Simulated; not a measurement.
# C₂₄H₆₆O₂₀Sn₁₂ (charge +2): what the fields show

C₂₄H₆₆O₂₀Sn₁₂ (charge +2), 122 atoms.

Geometry: r2SCAN-D4/def2-SVP; core potentials replace the inner electrons of Sn.

Method: RKS PBE0-D4/def2-SVP.

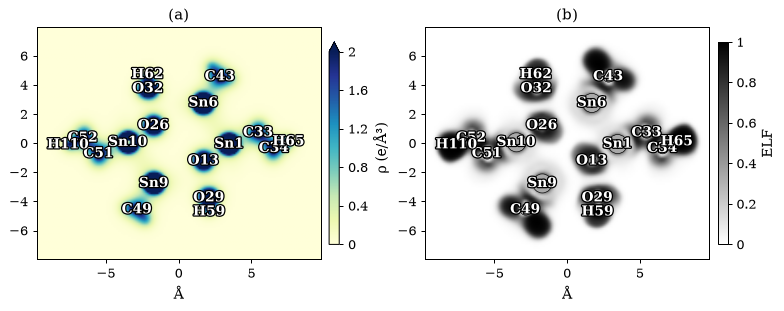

Figure 1. (a) electron density; (b) electron localisation function on the plane of atoms O13, Sn1 and C33. Grey discs cover the atomic cores in the ELF map.

Q: Describe what can be read from this map.

A:
- The plane passes through Sn, O, C and H nuclei.
- C–C (1.52 Å): the density is about 1.6 e/Å³ at the midpoint; the ELF peaks at about 0.95 between the atoms: localised, covalent bonding.
- C–Sn (2.15 Å): the density is about 0.7 e/Å³ at the midpoint; the ELF peaks at about 0.90 in the valence shell of C, 0.8 Å from its nucleus, and drops to about 0.20 between the two atoms.
- O–H (0.97 Å): the density is about 3.7 e/Å³ at the midpoint; the ELF climbs to about 1 towards the hydrogen, as it does in any bond to H.
- Sn–O (2.10 Å): the density is about 0.57 e/Å³ at the midpoint; the ELF peaks at about 0.85 in the valence shell of O, 0.6 Å from its nucleus, and drops to about 0.15 between the two atoms.
- C–H (1.10 Å): ρ is about 1.9 e/Å³ halfway; the ELF climbs to about 1 towards the hydrogen; an ordinary covalent bond to hydrogen.

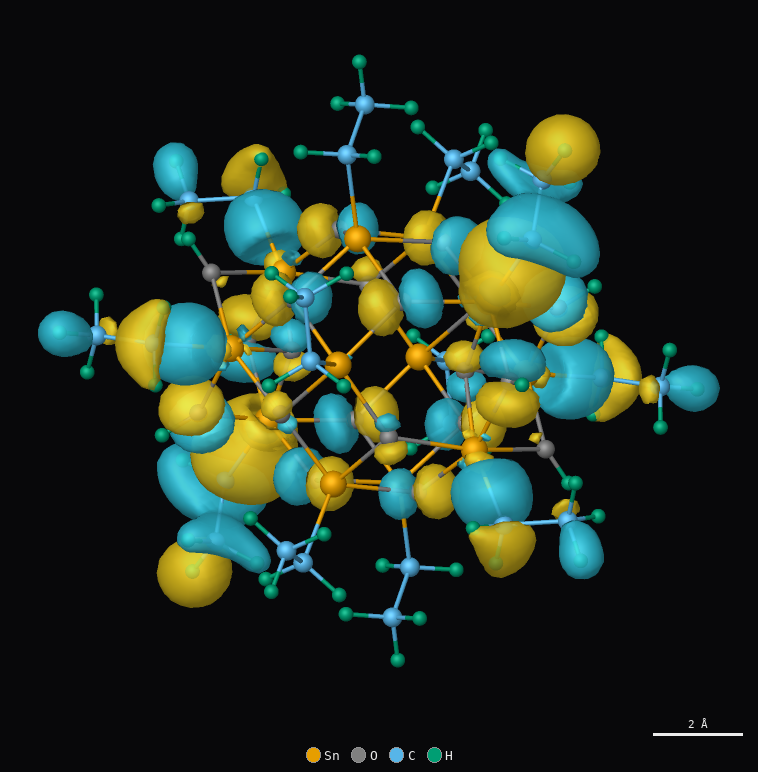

Figure 2. The HOMO−1 at ±0.05 Å⁻³ᐟ² (yellow and cyan are the two phases), seen across its widest extent.

Q: Describe this orbital and give its energy.

A: No atom holds more than about 10 % of it (Hirshfeld); by element the shares are C 35 %, O 30 %, Sn 20 % and H 15 %; it is gerade (even under inversion). Its energy is −11.65 eV.

The PBE0-D4/def2-SVP single point behind this (122 atoms in its input) needed 23 s of wall time on one NVIDIA H100 GPU, with 11 threads of AMD EPYC 7R13. The command was `dft run in.yaml --threads 11 --pin off --events-out ev --progress --plain --max-ram 174080MiB --backend cuda --devices 0, --max-vram 75GiB`. The host was shared with other jobs. The program was a development build.
